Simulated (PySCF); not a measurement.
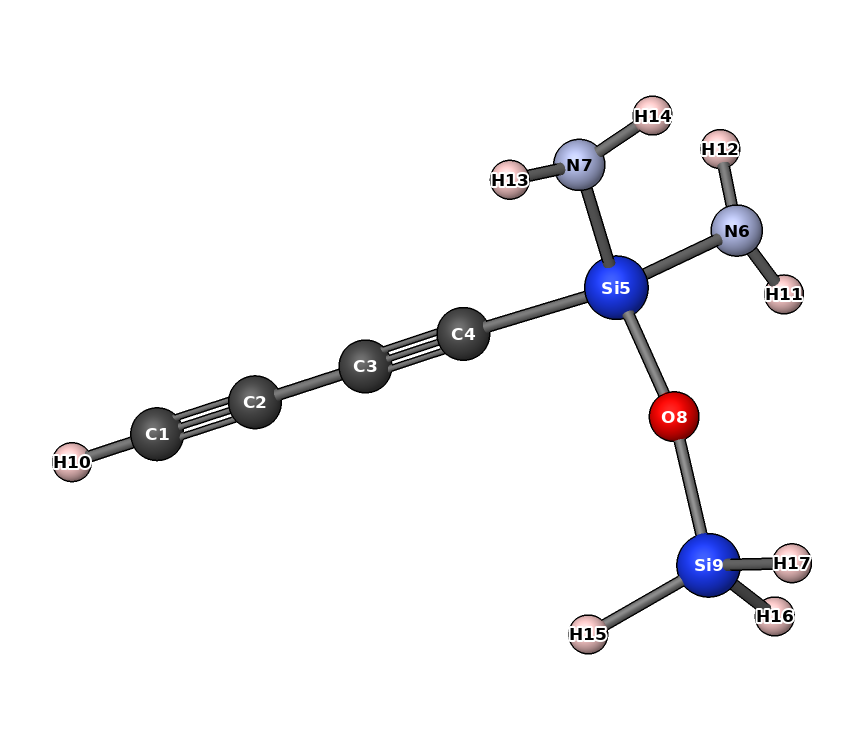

The questions are on isotropic NMR shieldings of the C atoms. The computed structure is the end point of a GFN2-xTB optimisation. No frequency run is at hand to confirm it as a minimum. Method: GIAO PBE0/pcSseg-1 NMR shielding, non-relativistic, gas phase (PySCF 2.14.0).

Which C atom is the most shielded (lowest chemical shift)?

Answer. C1 (113.6 ppm).

Which C atom is the least shielded (highest chemical shift)?

Answer. C3 (93.8 ppm).

How wide is the range of C shifts?

Answer. 19.8 ppm.

List the isotropic NMR shieldings of the C atoms.

| atom | σ (ppm) |
| --- | --- |
| C1 | 113.6 |
| C2 | 112.5 |
| C3 | 93.8 |
| C4 | 102.3 |

The geometry is semi-empirical. Around Si such bond lengths and angles can be off by a tenth of an ångström or more and by several degrees, and values that hang on the shape move with them.

Cost: the PBE0/pcSseg-1 NMR shielding run behind this (17 atoms in its input) took 36 s (wall time) on one thread (processor not recorded).
